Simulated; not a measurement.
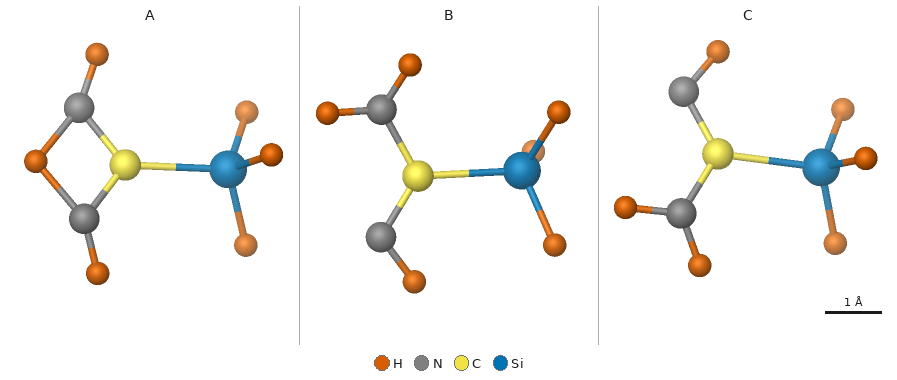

Three geometries of CH₆N₂Si: a saddle point and the two minima that it joins, in shuffled order. The picture is a ball-and-stick view, seen at a tilt. Sticks join atoms that are closer than about 1.2 times the sum of their covalent radii (a little more with hydrogen).

Stationary points at PBE0-D4/def2-TZVP, single-point energies with CCSD(T)/CBS, B3LYP-D4, RPA@PBE, wB97X-V, B97M-V, r2SCAN-D4 (def2-TZVPP where no basis is named). The energies are electronic, without zero-point or thermal terms, and both ends are the minima reached downhill from the saddle, with any fragments still in contact. CCSD(T)/CBS stands for a frozen-core estimate: MP2 correlation extrapolated from def2-TZVPP and def2-QZVPP, CCSD(T) minus MP2 from the smaller set.

Q: Identify the saddle point and describe the reaction.

A: Frame A is the saddle point. From C over the saddle to B, a bond forms: H–N (2.46 → 1.34 → 1.01 Å). A bond breaks: H–N (1.01 → 1.35 → 2.46 Å). The saddle has one imaginary mode, 1944i cm⁻¹. With CCSD(T)/CBS the barrier is 1.94 eV from C and 1.94 eV from B, and B lies 0.00 eV below C.

| level | barrier from C (eV) | barrier from B (eV) | B less C (eV) |
| --- | --- | --- | --- |
| CCSD(T)/CBS | 1.94 | 1.94 | 0.00 |
| B3LYP-D4 | 1.94 | 1.94 | 0.00 |
| RPA@PBE | 1.91 | 1.91 | 0.00 |
| wB97X-V | 1.99 | 1.99 | 0.00 |
| B97M-V | 1.97 | 1.97 | 0.00 |
| r2SCAN-D4 | 1.83 | 1.83 | 0.00 |

Against CCSD(T)/CBS, B3LYP-D4 comes closest on the barrier from C (+0.01 eV) and r2SCAN-D4 misses most (−0.10 eV).

Time and hardware: 18 of the runs behind this (inputs of 10 atoms) took 1.8 to 82 s of wall time each (median 4.8 s), on 4 threads of Arm Neoverse V1. Of these: B3LYP-D4/def2-TZVPP (3 runs), 1.8 to 1.9 s each; r2SCAN-D4/def2-TZVPP (3 runs), 3 to 3.1 s each; wB97X-V/def2-TZVPP (3 runs), 5.5 s each; B97M-V/def2-TZVPP (3 runs), 5.5 to 6 s each; PBE0-D4/def2-TZVP vibrational analysis (3 runs), 82 s each. Each time covers all that its run computed. The hosts were shared, and the program was a development build.
